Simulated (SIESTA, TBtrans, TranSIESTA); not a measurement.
# C4 chain between two Bi chains (relaxed at zero bias, lead layers held): electron transport, part 4 of 4

Aim: the current through C4 chain between two Bi chains (relaxed at zero bias, lead layers held) as the bias grows, with the potential solved under bias. The current runs along the third cell vector; the first and last atoms are layers of the leads.

SIESTA 5.4.2, TranSIESTA 5.4.2 and TBtrans 5.4.2; LDA, numerical atomic orbitals (DZP), PseudoDojo norm-conserving files converted to PSML; Green functions with half-infinite leads (the session's first sound run).

So far, transmission at the Fermi level: step 5 (T(E) at 0 V) 2.00; step 7 (bias -0.3 V) 1.99. Also open channels of the lead: step 5 3.00.

## (9) Transmission and current under bias, bias -0.6 V

This step: LDA, numerical atomic orbitals (DZP), PseudoDojo norm-conserving files converted to PSML; open system by non-equilibrium Green functions (TBtrans 5.4.2).

TBT.fdf

```
TS.Voltage -0.6 eV
%block TBT.k
  1 0 0 0.0
  0 1 0 0.0
  0 0 1 0.0
%endblock TBT.k
%block TBT.Contour.line
  from -2.0125 eV to 2.0125 eV
  delta 0.025 eV
  method mid-rule
%endblock TBT.Contour.line
TBT.T.Bulk true
TBT.DOS.Gf true
TBT.T.Eig 3
TBT.Elecs.Eta 0.0001 eV
TBT.DOS.A true
TBT.Current.Orb true
%include DEV.fdf
```

Launch:

```
$ OMP_NUM_THREADS=1 mpirun -n 2 tbtrans TBT.fdf > main.tbt-0.6.out
```

The program printed:

```text
[set-up: chosen lines alone; mixer, timer, moment and ruler lines and repeats of a warning are left out throughout]
                           *  WELCOME TO TBtrans  *
reinit: Reading from file TBT.fdf
reinit: System Label: DEV
tbt: Number of transport k-points = 1
tbt: Electronic temperature (reference)             =  300.0000 K
tbt: Voltage                                        =   -0.6000 Volts
tbt:           >> Electrodes <<
tbt: >> Left
tbt:   Chemical shift                               =   -0.300000 eV
tbt:   Electronic temperature                       =  300.000000 K
[...]
tbt:   Electronic temperature                       =  300.000000 K
tbt:   Electrode self-energy imaginary Eta          =  0.1000E-03 eV
ts:              >> TBtrans contour <<
 Left principal cell is perfect!
 Right principal cell is perfect!
Region (8): [A]-device
  [ 4 -- 11 ]
  [ 1 -- 3 ]
  [ 4 -- 5 ]
  [ 12 -- 14 ]
  [ 10 -- 11 ]
Region (4): [TRI] device region
tbt: [memory] sum of electrode and sparse: 1.005 MB
tbt: Estimated file size of DEV.TBT.nc: 6.554 MB
[...]
Currents (ensure entire Fermi function window):
Left -> Right, V [V] / I [A]: -.600000     V / -.452924E-04 A
Left -> Right, V [V] / P [W]: -.600000     V / -.135994E-04 W
```

Run time: 2.2 s. Hardware: 2 MPI ranks of Arm Neoverse V2, shared host; peak memory 0.19 GiB.

One spin; bias -0.6 V. Transmission against energy, zero at the mean Fermi level:

| energy (eV) | transmission |
| --- | --- |
| -2.000 | 0.00133 |
| -1.800 | 0.00131 |
| -1.600 | 0.00128 |
| -1.400 | 0.00124 |
| -1.200 | 0.00150 |
| -1.125 | 1.21 |
| -1.000 | 0.734 |
| -0.800 | 0.935 |
| -0.600 | 1.39 |
| -0.400 | 1.81 |
| -0.200 | 1.95 |
| 0.000 | 1.96 |
| 0.100 | 1.97 |
| 0.200 | 1.96 |
| 0.400 | 1.81 |
| 0.600 | 1.49 |
| 0.800 | 1.17 |
| 1.000 | 0.977 |
| 1.200 | 0.941 |
| 1.400 | 1.22 |
| 1.450 | 1.47 |
| 1.600 | 8.6e-4 |
| 1.800 | 7.0e-4 |
| 2.000 | 7.0e-4 |

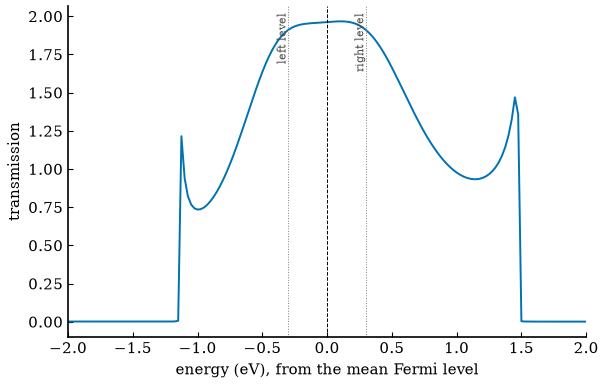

Transmission, plotted against energy.

The current is -90.6 μA for both spins, so I/V is 1.95 G0. TBtrans prints one spin, half of that.

## (10) Self-consistent junction under bias, bias -0.9 V

This step: LDA, numerical atomic orbitals (DZP), PseudoDojo norm-conserving files converted to PSML; open system by non-equilibrium Green functions (TranSIESTA 5.4.2).

The bias moves on to -0.9 V from the last converged density.

DEV.fdf

```
SystemLabel DEV
NumberOfAtoms 14
NumberOfSpecies 2
%block ChemicalSpeciesLabel
  1 83 Bi
  2 6 C
%endblock ChemicalSpeciesLabel
LatticeConstant 1.0 Ang
%block LatticeVectors
  9.000000 0.000000 0.000000
  0.000000 9.000000 0.000000
  0.000000 0.000000 33.984600
%endblock LatticeVectors
AtomicCoordinatesFormat Ang
%block AtomicCoordinatesAndAtomicSpecies
  4.500000 4.500000 1.450000 1
  4.500000 4.500000 4.350000 1
  4.500000 4.500000 7.250000 1
  4.500000 4.500000 10.017211 1
  4.500000 4.500000 12.964582 1
  4.500000 4.500000 15.045428 2
  4.500000 4.500000 16.326942 2
  4.500000 4.500000 17.657667 2
  4.500000 4.500000 18.939175 2
  4.500000 4.500000 21.020024 1
  4.500000 4.500000 23.967392 1
  4.500000 4.500000 26.734600 1
  4.500000 4.500000 29.634600 1
  4.500000 4.500000 32.534600 1
%endblock AtomicCoordinatesAndAtomicSpecies
XC.Functional LDA
XC.Authors PW92
PAO.BasisSize DZP
PAO.EnergyShift 0.01 Ry
PAO.SplitNorm 0.15
Mesh.Cutoff 250 Ry
ElectronicTemperature 300 K
Spin non-polarized
MaxSCFIterations 120
SCF.MustConverge true
SCF.DM.Tolerance 0.002
SCF.H.Tolerance 0.03 eV
TS.SCF.DM.Tolerance 0.0001
TS.SCF.H.Tolerance 3.675e-04 Ry
SCF.Mixer.Method Pulay
SCF.Mixer.Weight 0.1
SCF.Mixer.History 4
WriteMullikenPop 1
%block kgrid.MonkhorstPack
  1 0 0 0.0
  0 1 0 0.0
  0 0 5 0.0
%endblock kgrid.MonkhorstPack
%block TS.Elecs
  Left
  Right
%endblock TS.Elecs
%block TS.Elec.Left
  HS ELEC.TSHS
  chemical-potential Left
  semi-inf-direction -A3
  electrode-position 1
  bulk true
  Eta 0.0001 eV
  Out-of-core true
  tbt.Out-of-core false
%endblock TS.Elec.Left
%block TS.Elec.Right
  HS ELEC.TSHS
  chemical-potential Right
  semi-inf-direction +A3
  electrode-position end -1
  bulk true
  Eta 0.0001 eV
  Out-of-core true
  tbt.Out-of-core false
%endblock TS.Elec.Right
%block TS.ChemPots
  Left
  Right
%endblock TS.ChemPots
%block TS.ChemPot.Left
  mu V/2
  contour.eq
    begin
      C-Left
      T-Left
    end
%endblock TS.ChemPot.Left
%block TS.Contour.C-Left
  part circle
  from -50.0 eV + V/2 to -10 kT + V/2
  points 25
  method g-legendre
%endblock TS.Contour.C-Left
%block TS.Contour.T-Left
  part tail
  from prev to inf
  points 10
  method g-fermi
%endblock TS.Contour.T-Left
%block TS.ChemPot.Right
  mu -V/2
  contour.eq
    begin
      C-Right
      T-Right
    end
%endblock TS.ChemPot.Right
%block TS.Contour.C-Right
  part circle
  from -50.0 eV - V/2 to -10 kT - V/2
  points 25
  method g-legendre
%endblock TS.Contour.C-Right
%block TS.Contour.T-Right
  part tail
  from prev to inf
  points 10
  method g-fermi
%endblock TS.Contour.T-Right
TS.Elecs.Neglect.Principal true
TS.Contours.Eq.Pole 2.5 eV
%block TS.Contours.nEq
  neq
%endblock TS.Contours.nEq
%block TS.Contour.nEq.neq
  part line
  from -|V|/2 - 5 kT to |V|/2 + 5 kT
  delta 0.02 eV
  method mid-rule
%endblock TS.Contour.nEq.neq
SaveElectrostaticPotential true
DM.UseSaveDM true
SolutionMethod transiesta
TS.Voltage -0.9 eV
TS.SCF.dQ.Converge false
TS.Contours.nEq.Eta 0.005 eV
```

Launch:

```
$ OMP_NUM_THREADS=1 mpirun -n 2 siesta DEV.fdf > main.scf-0.9.out
```

The program printed:

```text
[...]
initatomlists: Number of atoms, orbitals, and projectors:     14   232   212
siesta: k-grid: Number of k-points = 3
ts: Voltage                                         =   -0.9000 Volts
Attempting to read DM, EDM from TSDE file... Succeeded...
InitMesh: MESH = 90 x 90 x 324 = 2624400
[...]
iscf     Eharris(eV)        E_KS(eV)     FreeEng(eV)     dDmax    Ef(eV) dHmax(eV)
[...]
ts-scf:    8   -26811.705587   -26811.707971   -26811.707971  0.001183 -4.313559  0.008039
ts-q:    75.088    44.017     1.000    44.017     0.982  0.363E-01
[...]
ts-q:    75.088    44.017     1.000    44.017     0.982  0.362E-01
ts-scf:   11   -26811.702184   -26811.704168   -26811.704168  0.000057 -4.313559  0.001696
[...]
SCF Convergence by DM+H criterion
max |DM_out - DM_in|         :     0.0000566933
max |H_out - H_in|      (eV) :     0.0016961612
     Q(TS) - Q(dev)          :     0.0362059384
SCF cycle converged after 11 iterations
Total charge                  [Q]  :    166.03621
Excess charge                [dQ]  :  3.62059E-02
siesta:         Total =  -22911.093175
siesta:         Fermi =      -4.313559
dhscf: Vacuum level (max, mean) =    0.489870    0.115708 eV
Job completed
```

The job ended after 13 s (2 MPI ranks; peak memory 0.66 GiB).

The potential energy less that at 0 V, bias -0.9 V oscillates, so the rows of the table below give means over windows of 2.5 Å about each position, cut where the curve ends. Its maxima inside the range that stand out by 2 % of the span (Å: eV): 5.5: -0.369, 10.1: -0.100, 12.1: -0.108, 15.5: 0.00952, 18.1: 0.0729, 22.9: 0.186, 25.9: 0.393. Its minima: 8.2: -0.470, 11.0: -0.176, 14.1: -0.171, 16.7: -0.0615, 19.8: -0.00702, 23.9: 0.0780, 27.9: 0.339.

Electrostatic, mean over the points within 1.5 Å of the atoms' projections. The potential energy less that at 0 V, bias -0.9 V by z; means over each step:

| z (Å) | potential energy less that at 0 V, bias -0.9 V (eV) |
| --- | --- |
| 0.0 | -0.437 |
| 2.5 | -0.403 |
| 5.0 | -0.373 |
| 7.5 | -0.428 |
| 10.0 | -0.197 |
| 12.5 | -0.131 |
| 15.0 | -0.0770 |
| 17.5 | 0.00536 |
| 20.0 | 0.0301 |
| 22.5 | 0.131 |
| 25.0 | 0.265 |
| 27.5 | 0.351 |
| 30.0 | 0.368 |
| 32.5 | 0.421 |

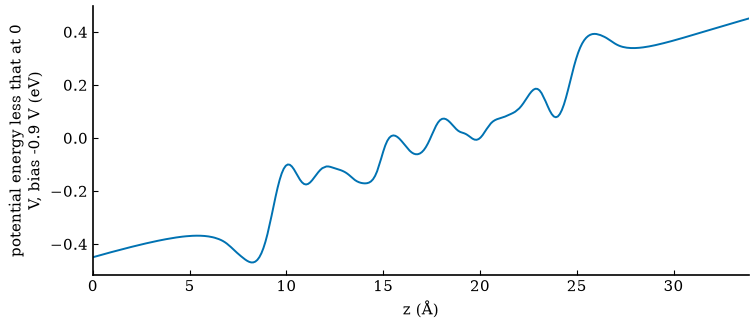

Potential energy less that at 0 V, bias -0.9 V, plotted against z.

The open region is not held to a fixed charge; it ends 0.036 electron over neutrality, which can shift levels. Over a third of the bias falls in the electrode layers or within 2 Å of them; a longer scattering region was not tried.

## (11) Side by side

The series side by side:

| bias (V) | excess charge of the open region (e) |
| --- | --- |
| -0.9 | 0.0362 |
| -0.6 | 0.0426 |
| -0.3 | 0.0468 |

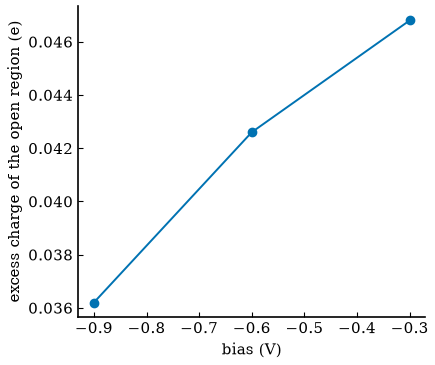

The series as plots.

The potential energy less that at 0 V (-0.9) oscillates, so the rows of the table below give means over windows of 2.5 Å about each position, cut where the curve ends. Its maxima inside the range that stand out by 2 % of the span (Å: eV): 5.5: -0.369, 10.1: -0.100, 12.1: -0.108, 15.5: 0.00952, 18.1: 0.0729, 22.9: 0.186, 25.9: 0.393. Its minima: 8.2: -0.470, 11.0: -0.176, 14.1: -0.171, 16.7: -0.0615, 19.8: -0.00702, 23.9: 0.0780, 27.9: 0.339.

The runs together. Potential energy less that at 0 V against z; means over each step:

| z (Å) | -0.9 (eV) | -0.6 (eV) | -0.3 (eV) |
| --- | --- | --- | --- |
| 0.0 | -0.437 | -0.291 | -0.145 |
| 2.5 | -0.403 | -0.266 | -0.132 |
| 5.0 | -0.373 | -0.243 | -0.120 |
| 7.5 | -0.428 | -0.278 | -0.135 |
| 10.0 | -0.197 | -0.126 | -0.0623 |
| 12.5 | -0.131 | -0.0522 | -0.0165 |
| 15.0 | -0.0770 | -0.0380 | -0.0142 |
| 17.5 | 0.00536 | 0.00403 | 0.00192 |
| 20.0 | 0.0301 | 0.0130 | 0.00638 |
| 22.5 | 0.131 | 0.0738 | 0.0329 |
| 25.0 | 0.265 | 0.180 | 0.0930 |
| 27.5 | 0.351 | 0.236 | 0.119 |
| 30.0 | 0.368 | 0.245 | 0.122 |
| 32.5 | 0.421 | 0.280 | 0.140 |

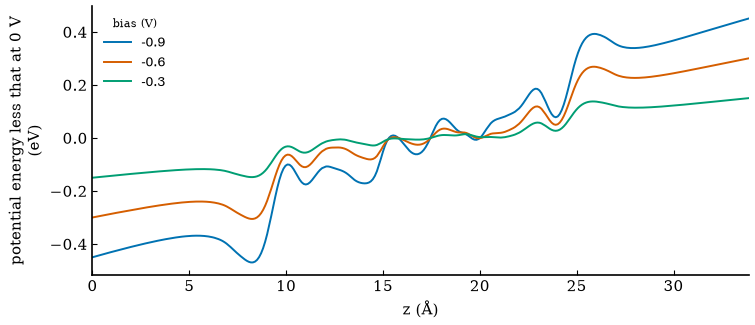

Potential energy less that at 0 V, plotted against z.

## (12) Transmission and current under bias, bias -0.9 V

This step: LDA, numerical atomic orbitals (DZP), PseudoDojo norm-conserving files converted to PSML; open system by non-equilibrium Green functions (TBtrans 5.4.2).

TBT.fdf: that of step 9 with these lines changed.

```diff
@@ -1,2 +1,2 @@
-TS.Voltage -0.6 eV
+TS.Voltage -0.9 eV
 %block TBT.k
```

Launch:

```
$ OMP_NUM_THREADS=1 mpirun -n 2 tbtrans TBT.fdf > main.tbt-0.9.out
```

The program printed:

```text
[set-up: chosen lines alone; mixer, timer, moment and ruler lines and repeats of a warning are left out throughout]
                           *  WELCOME TO TBtrans  *
reinit: Reading from file TBT.fdf
reinit: System Label: DEV
tbt: Number of transport k-points = 1
tbt: Electronic temperature (reference)             =  300.0000 K
tbt: Voltage                                        =   -0.9000 Volts
tbt:           >> Electrodes <<
tbt: >> Left
tbt:   Chemical shift                               =   -0.450000 eV
tbt:   Electronic temperature                       =  300.000000 K
[...]
tbt:   Electronic temperature                       =  300.000000 K
tbt:   Electrode self-energy imaginary Eta          =  0.1000E-03 eV
ts:              >> TBtrans contour <<
 Left principal cell is perfect!
 Right principal cell is perfect!
Region (8): [A]-device
  [ 4 -- 11 ]
  [ 1 -- 3 ]
  [ 4 -- 5 ]
  [ 12 -- 14 ]
  [ 10 -- 11 ]
Region (4): [TRI] device region
tbt: [memory] sum of electrode and sparse: 1.005 MB
tbt: Estimated file size of DEV.TBT.nc: 6.554 MB
[...]
Currents (ensure entire Fermi function window):
Left -> Right, V [V] / I [A]: -.900000     V / -.642320E-04 A
Left -> Right, V [V] / P [W]: -.900000     V / -.290860E-04 W
```

The job ended after 2.2 s (2 MPI ranks; peak memory 0.19 GiB).

One spin; bias -0.9 V. Table of transmission by energy, zero at the mean Fermi level:

| energy (eV) | transmission |
| --- | --- |
| -2.0000 | 0.00132 |
| -1.7500 | 0.00129 |
| -1.5000 | 0.00125 |
| -1.2500 | 0.00120 |
| -1.0000 | 0.0208 |
| -0.7500 | 1.07 |
| -0.5000 | 1.64 |
| -0.2500 | 1.84 |
| 0.0000 | 1.86 |
| 0.2000 | 1.90 |
| 0.2500 | 1.90 |
| 0.5000 | 1.66 |
| 0.7500 | 1.25 |
| 1.0000 | 1.02 |
| 1.2500 | 1.26 |
| 1.3250 | 1.96 |
| 1.5000 | 8.0e-4 |
| 1.7500 | 6.9e-4 |
| 2.0000 | 7.0e-4 |

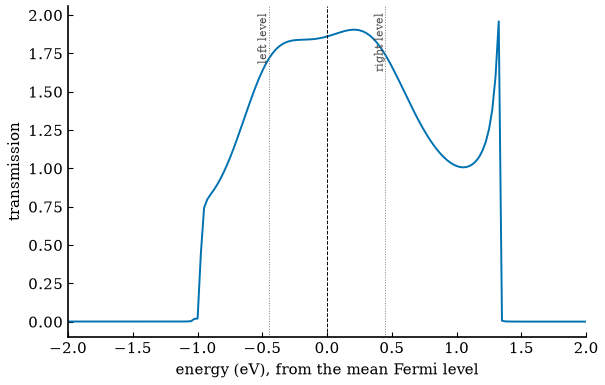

Transmission, plotted against energy.

The current is -128 μA for both spins, so I/V is 1.84 G0. TBtrans prints one spin, half of that.

## (13) Side by side

The series side by side:

| bias (V) | current (A, both spins) |
| --- | --- |
| -0.9 | -1.28e-4 |
| -0.6 | -9.06e-5 |
| -0.3 | -4.62e-5 |

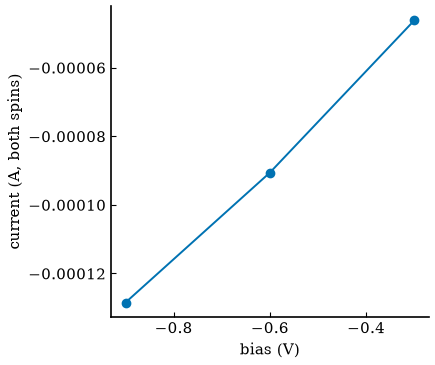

The series as plots.

The runs together. Table of transmission by energy, zero at the mean Fermi level:

| energy (eV) | -0.9 | -0.6 | -0.3 |
| --- | --- | --- | --- |
| -2.0000 | 0.00132 | 0.00133 | 0.00134 |
| -1.7500 | 0.00129 | 0.00130 | 0.00131 |
| -1.5000 | 0.00125 | 0.00126 | 0.00126 |
| -1.2500 | 0.00120 | 0.00128 | 0.724 |
| -1.0000 | 0.0208 | 0.734 | 0.647 |
| -0.7500 | 1.07 | 1.03 | 1.02 |
| -0.5000 | 1.64 | 1.64 | 1.63 |
| -0.2500 | 1.84 | 1.93 | 1.96 |
| 0.0000 | 1.86 | 1.96 | 1.99 |
| 0.1000 | 1.89 | 1.97 | 1.99 |
| 0.2000 | 1.90 | 1.96 | 1.97 |
| 0.2500 | 1.90 | 1.94 | 1.95 |
| 0.5000 | 1.66 | 1.66 | 1.67 |
| 0.7500 | 1.25 | 1.24 | 1.25 |
| 1.0000 | 1.02 | 0.977 | 0.966 |
| 1.2500 | 1.26 | 0.965 | 0.882 |
| 1.3250 | 1.96 | 1.04 | 0.897 |
| 1.4500 | 9.4e-4 | 1.47 | 0.976 |
| 1.5000 | 8.0e-4 | 0.00305 | 1.03 |
| 1.7500 | 6.9e-4 | 7.1e-4 | 8.4e-4 |
| 2.0000 | 7.0e-4 | 7.0e-4 | 6.9e-4 |

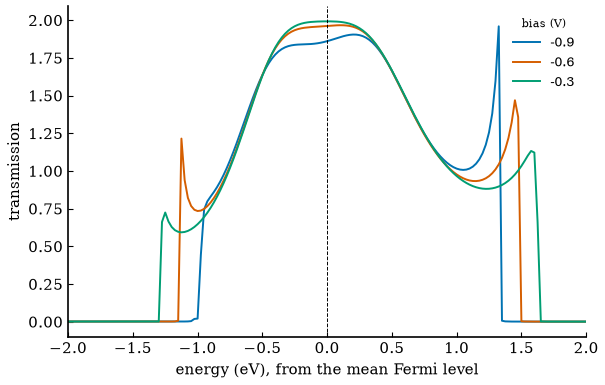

Transmission, plotted against energy.

## (14) The I-V curve

This step: LDA, numerical atomic orbitals (DZP), PseudoDojo norm-conserving files converted to PSML; open system by non-equilibrium Green functions (SIESTA post-processed).

The currents of all voltages are gathered, beside the estimate that a fixed zero-bias T(E) would give.

Current through one cell, both spins against bias:

| bias (V) | self-consistent (μA) | from the zero-bias transmission (μA) |
| --- | --- | --- |
| 0.000 | 0 | 0 |
| -0.300 | -46.2 | -46.3 |
| -0.600 | -90.6 | -91.9 |
| -0.900 | -128 | -135 |

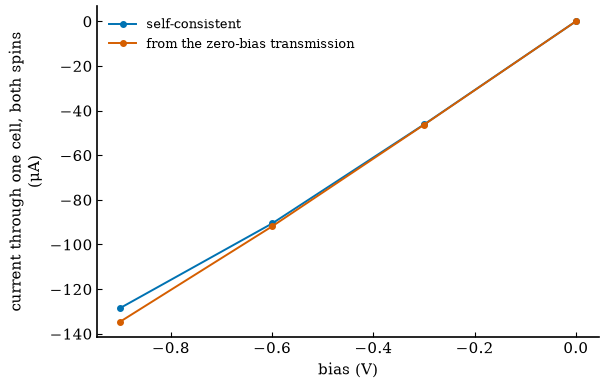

Current through one cell, both spins, plotted against bias.

## (15) What came out

```json
{
 "conductance, first run": "2.00 G₀",
 "largest force component left on a free atom in the relaxation shown, at its settings": "0.00167 eV/Å",
 "current at -0.9 V, first run": "-128 μA"
}
```

**Reading.** The junction conducts 2.00 G0 at zero bias and carries -128 μA at -0.9 V. The junction passes 67 % of what the lead's channels allow. At -0.9 V the self-consistent current is 0.95 times what the zero-bias transmission gives. The leads are evenly spaced chains of single atoms, an idealisation: real ones can dimerise or buckle, and some carry moments. Spin-orbit coupling is left out.

[Logs are printed without paths, hosts, clocks, repeated set-up lines and the standing remarks that a program may print on its own settings, such as how far it seeks lower states.]

[Hosts, paths, dates, database ids (printed as entryN), source tags and the programs' standing remarks are cut or masked in the printed files.]

[The hand estimate by Mott's formula is printed only where it lies within 25 % of the full integral.]
